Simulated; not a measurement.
# OF2 (oxygen difluoride) at wB97X/STO-3G

Aim: the electronic atomisation energy of OF2 (oxygen difluoride) at wB97X/STO-3G, from 3 runs. 

The calculation is run with an electronic-structure code.

50 further runs of the same task are left out: 8 that didn't finish, 42 set aside as unsound or not needed.

### Step 1. The system as given

OF2: 3 atoms, total charge 0, spin state singlet. As SMILES, `FOF`. Geometry: relaxed at GFN2-xTB.

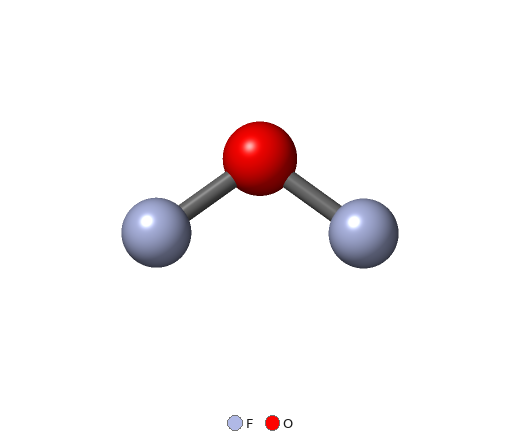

Viewed from a chosen angle; fluorine light blue, oxygen red.

### Step 2. The energy at wB97X/STO-3G

Contents of job.yaml:

```yaml
crystal:
  periodic: [false, false, false]
  atoms:
    - symbol: F
      position_ang: [0.956190, -0.330530, 0.490900]
    - symbol: O
      position_ang: [0.000730, 0.544900, 0.060070]
    - symbol: F
      position_ang: [-0.956920, -0.214370, -0.550970]
basis:
  gaussian:
    orbitals: STO-3G
hamiltonian:
  xc: {name: wB97X}
accuracy: high
```

Launch:

```bash
$ dft run job.yaml --threads 1 --pin off --max-ram 2610MiB --events-out events.jsonl --progress --plain --runs-dir runs
```

Output:

```text
Warning: RAYON_NUM_THREADS=1 ignored (pool sized by the plan → 1); use --threads N
Functional definition: wB97X
  name "wB97X"
  parameter omega = 0.3/bohr
  parameter cx = 0.157706
  parameter cx1 = 0.726479
  parameter cx2 = 1.04760
  parameter cx3 = -5.70635
  parameter cx4 = 13.2794
  parameter css1 = -4.33879
  parameter css2 = 18.2308
  parameter css3 = -31.7430
  parameter css4 = 17.2901
  parameter cos1 = 2.37031
  parameter cos2 = -11.3995
  parameter cos3 = 6.58405
  parameter cos4 = -3.78132
  exchange = spin_sum(e_x_unif_sr(omega)*poly(b97_u_x, 1 - cx, cx1, cx2, cx3, cx4)) + cx*exact_x_sr(omega)
      + exact_x_lr(omega)
  correlation = spin_sum(e_c_pw_same_spin*poly(b97_u_same, 1, css1, css2, css3, css4))
      + integral(e_c_pw_opposite_spin*poly(b97_u_opposite, 1, cos1, cos2, cos3, cos4))
250 factors; integrals over basis functions are off by at most 4.7e-8 eV
104 factors; integrals over basis functions are off by at most 1.1e-9 eV
mean field evaluation 1: about -7367.9346 eV, gradient 1.8e1 eV
mean field evaluation 2: about -7368.5711 eV, gradient 1.3e1 eV
mean field evaluation 4: about -7369.0283 eV, gradient 5.8e-2 eV
mean field evaluation 8: about -7369.0229 eV, gradient 6.5e-4 eV
mean field evaluation 16: about -7369.0229 eV, gradient 4.0e-8 eV
mean field -7369.02291794 eV, -270.8065973311 hartree, gradient 4.0e-8 eV, S^2 0.000000; 0 other end points of the search recorded, 0 dependent functions left out
reference -7369.02291752 eV, -270.8065973158 hartree; 13, 13 occupied and 2, 2 virtual orbitals, 250 factors
Total energy: -7369.02291752 eV, -270.8065973158 hartree
```

Wall time 2.1 s (1 thread of Arm Neoverse V2, shared host); peak memory 0.18 GiB.

### Step 3. The F atom, same level

Contents of run.yaml:

```yaml
crystal:
  periodic: [false, false, false]
  atoms:
    - {symbol: F, position_ang: [0.000000, 0.000000, 0.000000]}
basis:
  gaussian:
    orbitals: STO-3G
magnetization:
  spin_polarized: true
  initial_magnetization: 1
accuracy: high
hamiltonian:
  xc: {name: wB97X}
```

Run the same way, it converges to -98.27280 Eh (log not shown).

### Step 4. The O atom

Contents of input.yaml:

```yaml
crystal:
  periodic: [false, false, false]
  atoms:
    - {symbol: O, position_ang: [0.000000, 0.000000, 0.000000]}
basis:
  gaussian:
    orbitals: STO-3G
magnetization:
  spin_polarized: true
  initial_magnetization: 2
hamiltonian:
  xc: {name: wB97X}
accuracy: high
```

Run the same way, it converges to -74.03628 Eh (log not shown).

### Step 5. What came out

At wB97X/STO-3G:

```
                     quantity          value
       molecule: total energy  -270.80660 Eh
         F atom: total energy   -98.27280 Eh
                 F atom: ⟨S²⟩          0.750
         O atom: total energy   -74.03628 Eh
                 O atom: ⟨S²⟩          2.000
electronic atomisation energy       6.115 eV
```

Taking the molecule apart into free atoms costs 6.12 eV (141 kcal/mol), before zero-point energy and without spin-orbit coupling. In a minimal basis such a difference can be off by several eV, whatever the method.
